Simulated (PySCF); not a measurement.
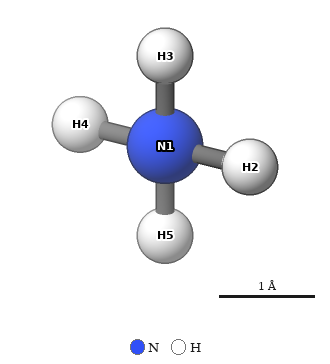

*The structure (ball-and-stick view, seen at a tilt; atoms are numbered from 1 in the order of the input).*

# Run report: NH$_{4}$ (charge +1), frequency calculation

NH$_{4}$, charge +1, computed with RKS-based PBE0, N def2-TZVP, H def2-TZVP; non-relativistic Hamiltonian; density fitting (PySCF 2.14.0).

The input:
```python
from pyscf import gto, scf, dft
mol = gto.M(atom='''
N      0.000000     0.000000     0.000000
H      1.040932    -0.000000     0.000000
H     -0.000000     1.040932     0.000000
H     -1.040932     0.000000     0.000000
H      0.000000    -1.040932     0.000000''',
    basis={'N': 'def2-TZVP', 'H': 'def2-TZVP'},
    charge=1, spin=0)
mf = dft.RKS(mol, xc='PBE0')
mf.grids.atom_grid = (75, 302)
aux = {'N': 'def2-universal-JKFIT', 'H': 'def2-universal-JKFIT'}
mf = mf.density_fit(auxbasis=aux)
mf.conv_tol = 1e-09
mf.diis_space = 10
mf.max_cycle = 60
mf.verbose = 4
mf.kernel()
```

The script is an equivalent of the set-up of the self-consistent field. The run itself was carried out by a driver, which started from the orbitals of the step before it where there was one and computed the further properties.

Machine: 2 threads of Arm Neoverse V1, 24 GiB of memory available, shared host.

Launched with:
```bash
OMP_NUM_THREADS=2 python axn.py task.json out
```

The program's output:
```
init E= -56.6745259625809
  HOMO = -0.604383935362446  LUMO = -0.322749927473684  gap/eV = 7.66365
cycle= 1 E= -56.6745259625811  delta_E= -2.27e-13  |g|= 8.27e-07  |ddm|= 6.8e-07
  HOMO = -0.604383577374382  LUMO = -0.322749829739848  gap/eV = 7.66364
Extra cycle  E= -56.674525962581  delta_E= 1.42e-13  |g|= 9.68e-07  |ddm|= 7.73e-07
converged SCF energy = -56.674525962581
```

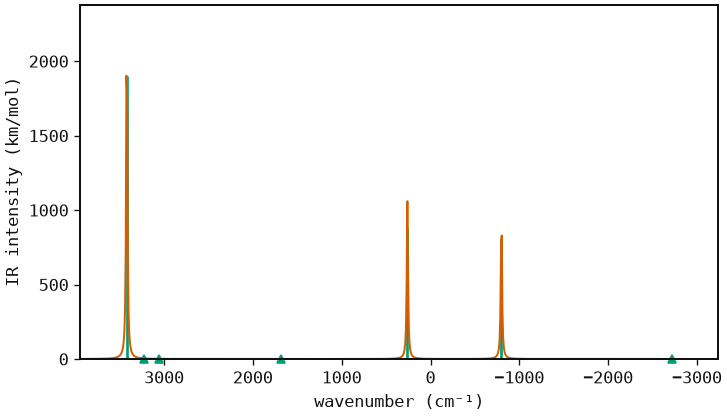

*Harmonic infrared spectrum, unscaled: sticks (degenerate modes added up, dark ones marked on the axis) with a Lorentzian envelope of 16 cm⁻¹ full width, scaled to the tallest stick; imaginary modes are drawn at negative wavenumbers.*

9 modes from 2715i to 3420 cm⁻¹, 2 imaginary beyond 8i (2715i, 798i cm⁻¹): not a minimum. The strongest line is at 3420 cm⁻¹ (1902 km/mol). All modes, in cm⁻¹ (km/mol): 2715i (0.0), 798i (805), 260 (440), 260 (440), 1679 (0.0), 3052 (0.0), 3227 (0.0), 3420 (951), 3420 (951).

Summary:

- outcome: converged
- total energy: −56.674526 hartree
- HOMO: −16.45 eV
- LUMO: −8.78 eV
- zero-point energy: 0.034897 hartree
- wavenumbers, lowest and highest: 2715i and 3420 cm⁻¹
- wall time: 5.6 s (CPU time 8.8 s)
- peak memory: 0.81 GiB
